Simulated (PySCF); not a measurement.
H₂S, SMILES S, geometry in Å:

```xyz
3

S     -0.0344     0.5545     0.0285
H     -0.9797    -0.4078     0.0066
H      0.9625    -0.3543     0.0052
```

Simulated rotational absorption lines between 10 and 1200 GHz at 20 K: rigid rotor with the equilibrium constants and dipole of one optimised conformer (PBE0-D3(BJ)/def2-SVP, PySCF), commonest isotopes; no centrifugal distortion, hyperfine structure, internal rotation or nuclear-spin weights; lines within 1 MHz of each other are summed. Lines of different type are drawn apart.

> What are the rotational constants, and what kind of rotor is it?

Rotational constants A, B, C = 304.1, 265.7, 141.8 GHz; Ray's κ = 0.53, an asymmetric top on the oblate side.

> Assign the strongest lines, as J(Ka,Kc).

| GHz | upper | lower | type | relative intensity |
| --- | --- | --- | --- | --- |
| 1054.09 | 2(2,1) | 1(1,0) | b | 1.00 |
| 729.48 | 2(1,2) | 1(0,1) | b | 0.92 |
| 445.89 | 1(1,1) | 0(0,0) | b | 0.79 |
| 683.41 | 2(0,2) | 1(1,1) | b | 0.66 |
| 997.11 | 3(1,3) | 2(0,2) | b | 0.39 |
| 988.50 | 3(0,3) | 2(1,2) | b | 0.38 |
| 162.31 | 1(1,0) | 1(0,1) | b | 0.08 |
| 1186.00 | 3(1,2) | 2(2,1) | b | 0.06 |

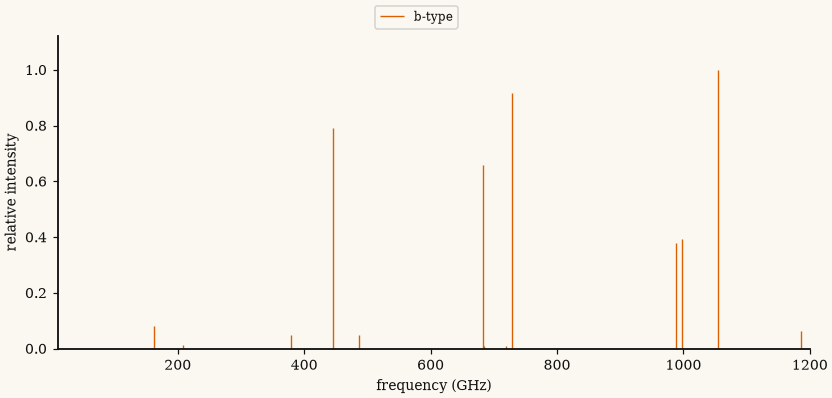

Caveats: coarse grid, loose stop and no frequency check, small forces are noise and the end may be a saddle.

Time and hardware: the PBE0-D3(BJ)/def2-SVP geometry optimisation behind this (3 atoms in its input) needed 0.97 s on one thread of Arm Neoverse V2, with a peak memory of 0.24 GiB. The host was shared with other jobs.
